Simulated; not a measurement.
# How the atoms sit in BiSb

BiSb in the tetragonal space group I4/mmm; a = 4.457 Å and c = 6.275 Å. The picture shows the structure after relaxing cell and atoms with PBEsol.

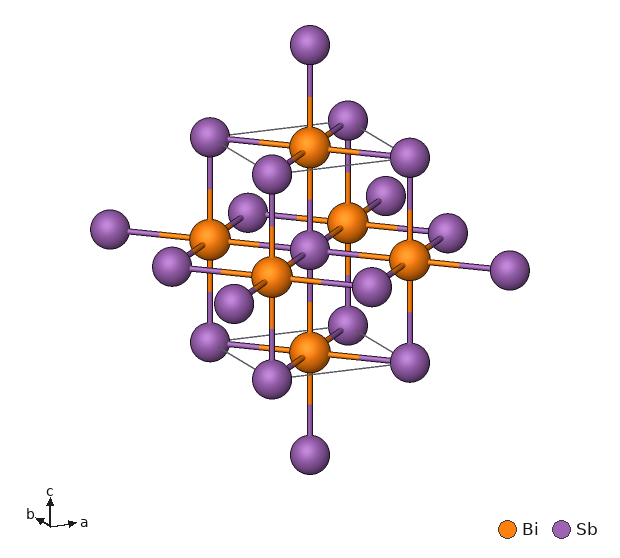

Atoms beyond the cell are drawn where they complete the neighbours of those inside.

## Questions

1. By how many Sb atoms is Bi surrounded, and in which shape?
2. And seen from Sb: to which atoms is it bound?
3. Which formula do these two numbers give?

## Answers

1. Six Sb, at the corners of an octahedron, 3.14–3.15 Å away.
2. To six Bi.
3. Each Bi has 6 bonds to Sb and each Sb has 6 to Bi, so there is 6/6 = 1 Sb for each Bi: BiSb.

The structure was constructed for the calculation and doesn't come from an experiment.

The run (cell relaxation, PBEsol, BiSb, 8 atoms, k-mesh 4×8×6, cutoff 420 eV) took 1.7 min on 4 threads of Arm Neoverse V2, shared host.
